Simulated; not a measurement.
# AlGa3Sb2: what a guessed cell relaxes into, part 2 of 3

Aim: relax a trial structure of AlGa3Sb2 and see where it ends.

DFT PBE, scalar-relativistic, plane waves, PAW. The steps go on from the part before.

## (3) Rough relaxation on the coarse mesh

input.yaml

```yaml
crystal:
  lattice:
    - [5.88966997, 0.0, 0.0]
    - [-2.94483498, 5.10060381, 0.0]
    - [0.0, 0.0, 4.51943096]
  atoms:
    - { symbol: Al, position: [0.0, 0.0, 0.0] }
    - { symbol: Ga, position: [0.5, 0.0, 0.5] }
    - { symbol: Ga, position: [0.5, 0.5, 0.5] }
    - { symbol: Ga, position: [0.0, 0.5, 0.5] }
    - { symbol: Sb, position: [0.33333333, 0.66666667, 0.0] }
    - { symbol: Sb, position: [0.66666667, 0.33333333, 0.0] }
basis:
  ecutwfc: 420
kpoints:
  mp_grid: { grid: [3, 3, 4] }
hamiltonian:
  xc: pbe
scf:
  occupations: { method: gaussian, width: 0.1 }
  lower_state_search: "off"
output:
  forces: true
  stress: true
  eigenvalues: true
relax:
  adjacent_minimum: "off"
  f_tol: 0.04
  max_steps: 70
  cell: { stress_tol: 0.4 }
```

On the command line:

```console
> dft run input.yaml --threads 1 --pin off --max-ram 2560MiB --backend cpu --events-out ev --progress --plain --runs-dir out
```

The program printed:

```text
Warning: RAYON_NUM_THREADS=1 ignored (pool sized by the plan → 1); use --threads N
Engine: dft, x86_64-unknown-linux-gnu
Pseudopotentials: kind: paw
Pseudopotential: Al, paw, valence charge 3, recommended cutoff 420 eV (normal), Al.paw
Pseudopotential: Ga, paw, valence charge 13, recommended cutoff 420 eV (normal), Ga.paw
Pseudopotential: Sb, paw, valence charge 15, recommended cutoff 420 eV (normal), Sb.paw
Functional definition: PBE
  parameter kappa = 0.804
  parameter beta = 0.06672455060314922
  exchange = pbe_x(kappa = kappa, mu = beta*pi^2/3)
  correlation = pbe_c(beta = beta)
Crystal: 6 atoms, lattice volume = 135.768 Å³
Basis set: ecut = 420 eV, 2667 PW (Γ), exchange–correlation on 80×80×64 points (8 copies of the dense FFT grid, shifted against one another)
Bands: 44, of which v1, the nominal top of the filled ones, is band 36 counted from 1 (35 counted from 0)
Symmetry: 24 space group operations
Space group: P6/mmm (ITA 191), of the structure as read, at distance tolerance 5.1e-5 Å
k-points: 9 of 36
Non-local potential: Al, projectors of the file, l = 0: 2, l = 1: 2, l = 2: 1
Non-local potential: Ga, projectors of the file, l = 0: 2, l = 1: 2, l = 2: 3, l = 3: 1
Non-local potential: Sb, projectors of the file, l = 0: 2, l = 1: 2, l = 2: 2, l = 3: 2
PAW form: soft (Blöchl's): semilocal exchange-correlation on the pseudo side does not see the compensation charge
PAW one-centre angular grid: Al, 110 points (default); XC on 64 Gauss nodes
PAW one-centre angular grid: Ga, 590 points (default); XC on 64 Gauss nodes
PAW one-centre angular grid: Sb, 590 points (default); XC on 64 Gauss nodes
Initial density: superposition of atomic densities (neutral atoms: chi_scale 0, normalization atom), corrected by the library's trained network
Initial wavefunctions: pseudopotential atomic-orbital guess
Functional: x = pbe(κ = 0.804, μ = 0.2195149727645171), c = pbe(β = 0.06672455060314922)
SCF iter   1: F=—  HF=-24853.215914 eV  |F-HF|=—  |Δ(HF+E_count)|=         —  Δρ=2.23e-3  dr2=4.90e-3  ethr=1.77e-3  ⟨swp⟩=7.6  Hψ=1596  notcnv=0
preconditioner: auto → Resta (q_TF=auto, 2.455 Å⁻¹)  ε∞=4.0  [insulator: Δε(μ)=0.108 eV  Ē_g=13.300 eV  σ=0.100 eV  W_gap=0.51  n_scr=26 (ndim 8)  ℏωp=23.0 eV  f_vac=0.000  D(μ)=2.19/eV (n_scr^D=8)  ε∞_Penn≈4.0]
SCF iter   2: F=—  HF=-24853.211754 eV  |F-HF|=—  |Δ(HF+E_count)|=   4.16e-3  Δρ=9.63e-4  dr2=1.56e-3  ethr=6.80e-6  ⟨swp⟩=2.0  Hψ=785  notcnv=0
preconditioner: auto → Kerker (q_TF=auto, 2.455 Å⁻¹)  [metal: Δε(μ)=0.102 eV  Ē_g=13.283 eV  σ=0.100 eV  W_gap=0.48  n_scr=26 (ndim 8)  ℏωp=23.0 eV  f_vac=0.000  D(μ)=2.23/eV (n_scr^D=8)]
SCF iter   3: F=—  HF=-24853.211525 eV  |F-HF|=—  |Δ(HF+E_count)|=   2.29e-4  Δρ=6.50e-4  dr2=6.77e-4  ethr=2.17e-6  ⟨swp⟩=2.0  Hψ=528  notcnv=0
SCF iter   4: F=—  HF=-24853.211511 eV  |F-HF|=—  |Δ(HF+E_count)|=   1.37e-5  Δρ=2.02e-4  dr2=6.22e-5  ethr=9.40e-7  ⟨swp⟩=2.0  Hψ=531  notcnv=0
SCF iter   5: F=—  HF=-24853.211486 eV  |F-HF|=—  |Δ(HF+E_count)|=   2.49e-5  Δρ=8.27e-5  dr2=1.19e-5  ethr=8.63e-8  ⟨swp⟩=2.0  Hψ=636  notcnv=0
SCF iter   6: F=—  HF=-24853.211488 eV  |F-HF|=—  |Δ(HF+E_count)|=   1.99e-6  Δρ=2.65e-5  dr2=1.65e-6  ethr=1.66e-8  ⟨swp⟩=2.0  Hψ=608  notcnv=0
SCF iter   7: F=—  HF=-24853.211489 eV  |F-HF|=—  |Δ(HF+E_count)|=   4.25e-7  Δρ=6.13e-6  dr2=1.24e-7  ethr=2.30e-9  ⟨swp⟩=2.0  Hψ=462  notcnv=0
SCF iter   8: F=-24853.211489 eV  HF=-24853.211489 eV  |F-HF|=7.58e-9  |Δ(HF+E_count)|=   1.98e-9  Δρ=2.75e-6  dr2=1.51e-8  ethr=1.39e-10  ⟨swp⟩=8.7  Hψ=1664  notcnv=0
SCF 1 converged in 8 iterations: F = -24853.211489 eV  dr2 = 1.51e-8
relax step   1: F+E_penalty+E_count = -24853.21148865 eV  Δ(F+E_penalty+E_count) = +0.000e0 eV  max|allowed force component| = 5.937e-17 eV/Å  Δτ_max = 0.0000 Å  P = +6.220 GPa  Ω = 135.768 Å³  (8 SCF iters, dr2 threshold 1.00e-7 eV, accepted)
Crystal: 6 atoms, lattice volume = 148.669 Å³
Basis set: ecut = 420 eV, 2877 PW (Γ), exchange–correlation on 80×80×64 points (8 copies of the dense FFT grid, shifted against one another)
Initial density: handed on by an earlier stage of this run
Initial wavefunctions: those handed on with the density
iter 1 solved again at ethr=1.58e-5 eV; its pass at ethr=3.10e-3 eV (dr2=1.14e-2 eV) is discarded
SCF iter   1: F=—  HF=-24853.539631 eV  |F-HF|=—  |Δ(HF+E_count)|=         —  Δρ=2.40e-3  dr2=1.23e-2  ethr=1.58e-5  ⟨swp⟩=1.8  Hψ=2299  notcnv=0
preconditioner: auto → Resta (q_TF=auto, 2.418 Å⁻¹)  ε∞=3.9  [insulator: Δε(μ)=0.257 eV  Ē_g=12.977 eV  σ=0.100 eV  W_gap=0.67  n_scr=32 (ndim 8)  ℏωp=22.0 eV  f_vac=0.000  D(μ)=1.82/eV (n_scr^D=8)  ε∞_Penn≈3.9]
SCF iter   2: F=—  HF=-24853.537409 eV  |F-HF|=—  |Δ(HF+E_count)|=   2.22e-3  Δρ=1.46e-3  dr2=3.75e-3  ethr=1.58e-5  ⟨swp⟩=1.4  Hψ=401  notcnv=0
SCF iter   3: F=—  HF=-24853.536976 eV  |F-HF|=—  |Δ(HF+E_count)|=   4.33e-4  Δρ=3.32e-4  dr2=1.92e-4  ethr=5.21e-6  ⟨swp⟩=2.0  Hψ=623  notcnv=0
SCF iter   4: F=—  HF=-24853.536833 eV  |F-HF|=—  |Δ(HF+E_count)|=   1.43e-4  Δρ=1.70e-4  dr2=3.66e-5  ethr=2.67e-7  ⟨swp⟩=2.1  Hψ=656  notcnv=0
SCF iter   5: F=—  HF=-24853.536832 eV  |F-HF|=—  |Δ(HF+E_count)|=   1.53e-6  Δρ=4.63e-5  dr2=4.70e-6  ethr=5.09e-8  ⟨swp⟩=2.0  Hψ=622  notcnv=0
SCF iter   6: F=-24853.536833 eV  HF=-24853.536833 eV  |F-HF|=1.29e-7  |Δ(HF+E_count)|=   1.67e-6  Δρ=1.14e-5  dr2=3.13e-7  ethr=8.33e-10  ⟨swp⟩=5.2  Hψ=1802  notcnv=0
SCF 2 converged in 6 iterations: F = -24853.536833 eV  dr2 = 3.13e-7
relax step   2: F+E_penalty+E_count = -24853.53683339 eV  Δ(F+E_penalty+E_count) = -3.253e-1 eV  max|allowed force component| = 1.388e-17 eV/Å  Δτ_max = 0.0000 Å  P = +0.571 GPa  Ω = 148.669 Å³  energy of the carried Pulay correction = -3.102e-3 eV  (6 SCF iters, dr2 threshold 6.00e-7 eV, accepted)
Crystal: 6 atoms, lattice volume = 151.371 Å³
Basis set: ecut = 420 eV, 2933 PW (Γ), exchange–correlation on 80×80×64 points (8 copies of the dense FFT grid, shifted against one another)
iter 1 solved again at ethr=2.12e-5 eV; its pass at ethr=3.10e-3 eV (dr2=1.53e-2 eV) is discarded
SCF iter   1: F=—  HF=-24853.661966 eV  |F-HF|=—  |Δ(HF+E_count)|=         —  Δρ=2.32e-3  dr2=1.50e-2  ethr=2.12e-5  ⟨swp⟩=2.2  Hψ=2240  notcnv=0
preconditioner: auto → Kerker (q_TF=auto, 2.410 Å⁻¹)  [metal: Δε(μ)=0.088 eV  Ē_g=12.865 eV  σ=0.100 eV  W_gap=0.45  n_scr=26 (ndim 8)  ℏωp=21.8 eV  f_vac=0.001  D(μ)=4.52/eV (n_scr^D=26)]
SCF iter   2: F=—  HF=-24853.660071 eV  |F-HF|=—  |Δ(HF+E_count)|=   1.89e-3  Δρ=1.53e-3  dr2=6.24e-3  ethr=2.08e-5  ⟨swp⟩=1.0  Hψ=396  notcnv=0
SCF iter   3: F=—  HF=-24853.659060 eV  |F-HF|=—  |Δ(HF+E_count)|=   1.01e-3  Δρ=4.35e-4  dr2=2.29e-4  ethr=8.67e-6  ⟨swp⟩=2.9  Hψ=646  notcnv=0
SCF iter   4: F=—  HF=-24853.658911 eV  |F-HF|=—  |Δ(HF+E_count)|=   1.49e-4  Δρ=1.73e-4  dr2=8.33e-5  ethr=3.18e-7  ⟨swp⟩=2.0  Hψ=631  notcnv=0
SCF iter   5: F=—  HF=-24853.658909 eV  |F-HF|=—  |Δ(HF+E_count)|=   2.28e-6  Δρ=5.18e-5  dr2=6.88e-6  ethr=1.16e-7  ⟨swp⟩=2.0  Hψ=630  notcnv=0
SCF iter   6: F=-24853.658910 eV  HF=-24853.658909 eV  |F-HF|=3.04e-7  |Δ(HF+E_count)|=   4.69e-7  Δρ=1.60e-5  dr2=4.42e-7  ethr=8.33e-10  ⟨swp⟩=6.0  Hψ=2052  notcnv=0
SCF 3 converged in 6 iterations: F = -24853.658910 eV  dr2 = 4.42e-7
relax step   3: F+E_penalty+E_count = -24853.65890963 eV  Δ(F+E_penalty+E_count) = -1.221e-1 eV  max|allowed force component| = 1.773e-17 eV/Å  Δτ_max = 0.0000 Å  P = -0.672 GPa  Ω = 151.371 Å³  energy of the carried Pulay correction = -3.650e-3 eV  (6 SCF iters, dr2 threshold 6.00e-7 eV, accepted)
[... 13 lines left out ...]
relax step   4: F+E_penalty+E_count = -24853.96261591 eV  Δ(F+E_penalty+E_count) = -3.037e-1 eV  max|allowed force component| = 3.084e-17 eV/Å  Δτ_max = 0.0000 Å  P = -1.180 GPa  Ω = 150.037 Å³  energy of the carried Pulay correction = -3.236e-3 eV  (8 SCF iters, dr2 threshold 6.00e-7 eV, accepted)
[... 13 lines left out ...]
relax step   5: F+E_penalty+E_count = -24854.08149828 eV  Δ(F+E_penalty+E_count) = -1.189e-1 eV  max|allowed force component| = 2.515e-17 eV/Å  Δτ_max = 0.0000 Å  P = -1.195 GPa  Ω = 147.327 Å³  energy of the carried Pulay correction = -2.492e-3 eV  (7 SCF iters, dr2 threshold 6.00e-7 eV, accepted)
[... 11 lines left out ...]
relax step   6: F+E_penalty+E_count = -24853.91277886 eV  Δ(F+E_penalty+E_count) = +1.687e-1 eV  max|allowed force component| = 4.626e-18 eV/Å  Δτ_max = 0.0000 Å  P = +5.537 GPa  Ω = 131.898 Å³  energy of the carried Pulay correction = +1.299e-3 eV  (6 SCF iters, dr2 threshold 6.00e-7 eV, rejected (line search))
[... 15 lines left out ...]
relax step   7: F+E_penalty+E_count = -24854.10146046 eV  Δ(F+E_penalty+E_count) = -1.996e-2 eV  max|allowed force component| = 3.250e-17 eV/Å  Δτ_max = 0.0000 Å  P = +0.138 GPa  Ω = 143.510 Å³  energy of the carried Pulay correction = -1.609e-3 eV  (9 SCF iters, accepted)
[... 13 lines left out ...]
relax step   8: F+E_penalty+E_count = -24854.12460467 eV  Δ(F+E_penalty+E_count) = -2.314e-2 eV  max|allowed force component| = 3.244e-17 eV/Å  Δτ_max = 0.0000 Å  P = +0.446 GPa  Ω = 143.510 Å³  stress off target by 8.15e-1 GPa  SCF on the basis re-selected at this cell (its energy is not comparable with the rows above)  (8 SCF iters)
[... 12 lines left out ...]
relax step   9: F+E_penalty+E_count = -24854.12714535 eV  Δ(F+E_penalty+E_count) = -2.541e-3 eV  max|allowed force component| = 2.250e-17 eV/Å  Δτ_max = 0.0000 Å  P = +0.066 GPa  Ω = 144.695 Å³  energy of the carried Pulay correction = -2.766e-4 eV  (5 SCF iters, dr2 threshold 6.00e-7 eV, accepted)
iter 1 solved again at ethr=2.95e-7 eV; its pass at ethr=3.10e-3 eV (dr2=2.12e-4 eV) is discarded
SCF iter   1: F=—  HF=-24854.127281 eV  |F-HF|=—  |Δ(HF+E_count)|=         —  Δρ=1.14e-4  dr2=5.61e-7  ethr=2.95e-7  ⟨swp⟩=3.1  Hψ=2507  notcnv=0
preconditioner: auto → Kerker (q_TF=auto, 2.429 Å⁻¹)  [metal: Δε(μ)=0.091 eV  Ē_g=13.026 eV  σ=0.100 eV  W_gap=0.47  n_scr=28 (ndim 8)  ℏωp=22.3 eV  f_vac=0.006  D(μ)=3.08/eV (n_scr^D=20)]
SCF iter   2: F=—  HF=-24854.127410 eV  |F-HF|=—  |Δ(HF+E_count)|=   1.28e-4  Δρ=5.85e-5  dr2=2.48e-7  ethr=7.80e-10  ⟨swp⟩=2.3  Hψ=725  notcnv=0
SCF iter   3: F=—  HF=-24854.127445 eV  |F-HF|=—  |Δ(HF+E_count)|=   3.56e-5  Δρ=1.11e-5  dr2=3.16e-8  ethr=3.45e-10  ⟨swp⟩=2.0  Hψ=614  notcnv=0
SCF iter   4: F=—  HF=-24854.127446 eV  |F-HF|=—  |Δ(HF+E_count)|=   1.11e-6  Δρ=3.44e-6  dr2=1.04e-8  ethr=4.39e-11  ⟨swp⟩=2.0  Hψ=622  notcnv=0
SCF iter   5: F=-24854.127446 eV  HF=-24854.127446 eV  |F-HF|=1.96e-10  |Δ(HF+E_count)|=   1.00e-7  Δρ=7.28e-7  dr2=1.99e-9  ethr=5.33e-12  ⟨swp⟩=5.4  Hψ=1438  notcnv=0
SCF 10 converged in 5 iterations: F = -24854.127446 eV  dr2 = 1.99e-9
relax step  10: F+E_penalty+E_count = -24854.12744637 eV  Δ(F+E_penalty+E_count) = -3.010e-4 eV  max|allowed force component| = 2.221e-17 eV/Å  Δτ_max = 0.0000 Å  P = +0.063 GPa  Ω = 144.695 Å³  stress off target by 2.13e-1 GPa  SCF on the basis re-selected at this cell (its energy is not comparable with the rows above)  (5 SCF iters)
basis re-selected at this cell: Δ(F+E_penalty+E_count) = -3.010e-4 eV, ΔP = -0.003 GPa vs the last step (what re-selecting the basis moved, of the pressure what is left beyond the Pulay correction that the steps carried, after the strain that the cell walked since its last selection, with what the two solves' SCF thresholds leave and, on support functions, any second-order correction that the steps lacked; it is no measure of the basis error at this ecutwfc). This SCF's stress stands 2.13e-1 GPa from its target on what of the cell is left free (relax.cell.stress_tol is 4.00e-1 GPa) and its largest allowed force component is 2.22e-17 eV/Å (relax.f_tol is 4.00e-2 eV/Å): within both
SCF converged after 5 iterations
Free energy (F): -24854.127446 eV
Harris-Foulkes:  -24854.127446 eV  (|F-HF|=1.96e-10)
Internal energy: -24854.112027 eV  (E = F + TS)
E sigma→0 (E₀):  -24854.119736 eV
Entropy (-TS):   -0.015420 eV (-2.570 meV/atom)
Fermi energy:    8.675194 eV
--- Per-component energies (eV) ---
  E_band       = -511.606609
  E_kinetic    = 774.938245
  E_local      = -9935.705031  (includes V_loc(G=0)·N_el)
  E_nonlocal   = 2000.609946
  E_hartree    = 4623.407799
  E_xc         = -522.638783
  E_vxc        = -392.843725  (∫ρ·V_xc dr)
  E_paw        = -15572.148300  (= ΣΔE_a)
  E_vpaw       = -2205.423443  (= ΣTr[D̂ρ^β])
  E_aug_tail   = -0.000312  (compensation charges beyond the density's cutoff)
  E_ewald      = -6222.575589
  E_smearing   = -0.015420  (= −TS)
  E_closure    = 0.000000  (closes the sum)
  Σ components = -24854.127446   (vs F -24854.127446, Δ=0.00e0)
--- Forces (eV/Å), atoms counted from 1 ---
  atom   1  Al    -0.00000000    -0.00000000     0.00000000
  atom   2  Ga    -0.00000000     0.00000000     0.00000000
  atom   3  Ga     0.00000000     0.00000000     0.00000000
  atom   4  Ga    -0.00000000     0.00000000     0.00000000
  atom   5  Sb    -0.00000000    -0.00000000     0.00000000
  atom   6  Sb     0.00000000     0.00000000     0.00000000
  max |Σ_I F_I| component: 7.23e-19 eV/Å
--- Stress (GPa, compression-positive) ---
       -0.011593       0.000000       0.000000
       -0.000000      -0.011593       0.000000
        0.000000       0.000000       0.213418
  P = ⅓ Tr σ = 0.0634 GPa (0.634 kbar)
--- Band table (eV; the first three rows and the last of 9) ---
  k-point 0: bands = ["-20.5458", "-20.5198", "-20.5198", "-20.5024", "-20.4973", "-20.4973", "-20.4877", "-20.4877", "-20.4514", "-20.4514", "-6.5337", "-6.4393", "-6.4393", "-6.4257", "-6.3395", "-6.3059", "-6.3059", "-6.2164", "-6.2164", "-6.2000", "-6.1960", "-6.1960", "-6.1375", "-6.1375", "-6.0305", "-3.1866", "0.7378", "1.9743", "3.7754", "3.8500", "3.8500", "5.6840", "6.0087", "6.0087", "6.9000", "8.1967", "8.1967", "8.2456", "10.0055", "10.0055", "10.5203", "10.5203", "11.2654", "13.5706"]
  k-point 1: bands = ["-20.5455", "-20.5199", "-20.5199", "-20.5024", "-20.4972", "-20.4972", "-20.4877", "-20.4877", "-20.4514", "-20.4514", "-6.5339", "-6.4393", "-6.4393", "-6.4300", "-6.3306", "-6.3072", "-6.3072", "-6.2141", "-6.2141", "-6.2001", "-6.1962", "-6.1962", "-6.1368", "-6.1368", "-6.0305", "-2.9463", "0.4103", "0.9562", "4.1728", "4.1728", "5.2649", "5.7853", "6.1036", "6.3167", "6.3167", "6.7720", "6.7720", "8.9353", "8.9353", "10.3477", "10.5091", "12.4760", "12.4760", "13.9699"]
  k-point 2: bands = ["-20.5451", "-20.5201", "-20.5201", "-20.5022", "-20.4972", "-20.4972", "-20.4877", "-20.4877", "-20.4514", "-20.4514", "-6.5340", "-6.4393", "-6.4393", "-6.4343", "-6.3219", "-6.3085", "-6.3085", "-6.2118", "-6.2118", "-6.2001", "-6.1965", "-6.1965", "-6.1361", "-6.1361", "-6.0305", "-2.5789", "-0.6125", "1.2386", "4.3319", "4.9658", "4.9658", "5.3784", "5.3784", "5.9022", "6.9131", "6.9131", "7.8449", "7.8449", "9.4061", "9.7468", "10.1622", "12.5528", "14.6068", "14.6068"]
  k-point 8: bands = ["-20.5323", "-20.5323", "-20.5224", "-20.5119", "-20.5087", "-20.5087", "-20.4949", "-20.4607", "-20.4607", "-20.4267", "-6.3815", "-6.3712", "-6.3712", "-6.3419", "-6.3419", "-6.2805", "-6.2737", "-6.2737", "-6.2420", "-6.2336", "-6.2336", "-6.2269", "-6.1935", "-6.1935", "-6.1573", "-1.1382", "-1.1382", "0.8655", "0.8655", "2.5832", "3.8306", "7.1365", "7.1365", "7.5755", "8.7043", "8.7043", "9.1284", "10.8586", "10.8586", "11.5953", "11.5953", "11.7002", "13.1959", "13.3018"]
--- Relaxed structure (8 steps of the walk, 7 accepted, 2 SCFs on fresh bases) ---
  F+E_penalty+E_count = -24854.12744637 eV   max|allowed force component| = 2.221e-17 eV/Å   (the final SCF, on the basis selected at the relaxed cell)
  cell:  # Å, volume = 144.6946 Å³
    - [5.608142252190784, -2.7487640365073545e-9, 0.0]
    - [-2.8040711237148925, 4.856793659808477, 0.0]
    - [0.0, 0.0, 5.312313777790294]
  atoms:
    - { symbol: Al, position: [-2.5031058662964603e-35, 1.1250633067086099e-35, 0.0] }
    - { symbol: Ga, position: [0.5, 0.0, 0.5] }
    - { symbol: Ga, position: [0.5, 0.5, 0.5] }
    - { symbol: Ga, position: [0.0, 0.5, 0.5] }
    - { symbol: Sb, position: [0.3333333333333333, 0.6666666666666667, 0.0] }
    - { symbol: Sb, position: [0.6666666666666666, 0.33333333333333337, 0.0] }
```

It took 78 s on 1 thread of Intel Xeon at 2.50GHz (Skylake/Cascade Lake), shared host; peak memory 0.45 GiB.

Relaxation path:

| step | energy from step 1 (eV/cell) | largest force component (eV/Å) | pressure (GPa) | volume (Å³) |
| --- | --- | --- | --- | --- |
| 1 | 0.0000 | 0.0000 | 6.22 | 135.77 |
| 2 | -0.3253 | 0.0000 | 0.57 | 148.67 |
| 3 | -0.4474 | 0.0000 | -0.67 | 151.37 |
| 4 | -0.7511 | 0.0000 | -1.18 | 150.04 |
| 5 | -0.8700 | 0.0000 | -1.20 | 147.33 |
| 6 | -0.7013 | 0.0000 | 5.54 | 131.90 |
| 7 | -0.8900 | 0.0000 | 0.14 | 143.51 |
| 8 | -0.9131 | 0.0000 | 0.45 | 143.51 |
| 9 | -0.9157 | 0.0000 | 0.07 | 144.69 |
| 10 | -0.9160 | 0.0000 | 0.06 | 144.69 |

Step 1 is the start. Steps 8, 10 each repeat the geometry before them on a plane-wave basis chosen anew, so the energy can jump there without any move. Step 6 was tried and not accepted.

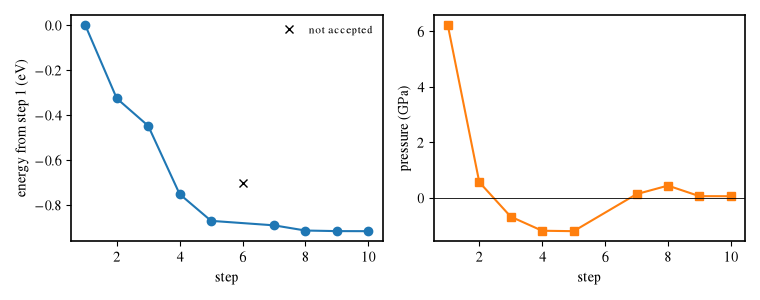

Energy and pressure along the relaxation.

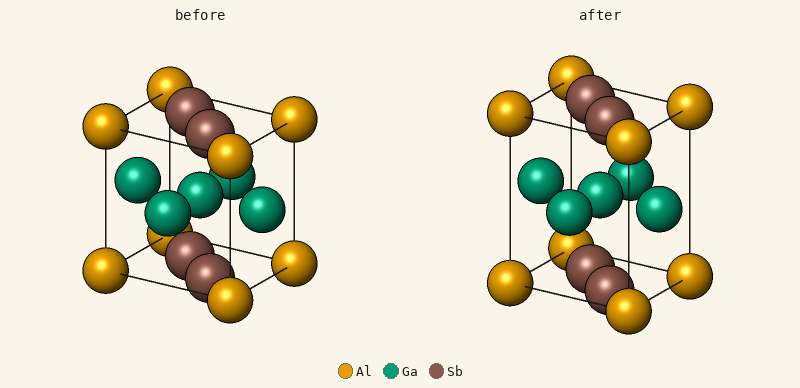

Before and after, at one scale.

|  | before | after | change |
| --- | --- | --- | --- |
| a (Å) | 5.890 | 5.608 | -4.8 % |
| b (Å) | 5.890 | 5.608 | -4.8 % |
| c (Å) | 4.519 | 5.312 | +17.5 % |
| volume (Å³/atom) | 22.63 | 24.12 | +6.6 % |
| shortest distance (Å) | 2.828 | 2.804 | -0.8 % |
| space group (0.01 Å) | P6/mmm | P6/mmm | same |

The run keeps the 24 symmetry operations of the start, so it could not have lowered the symmetry.

(Continued in part 3 of 3.)
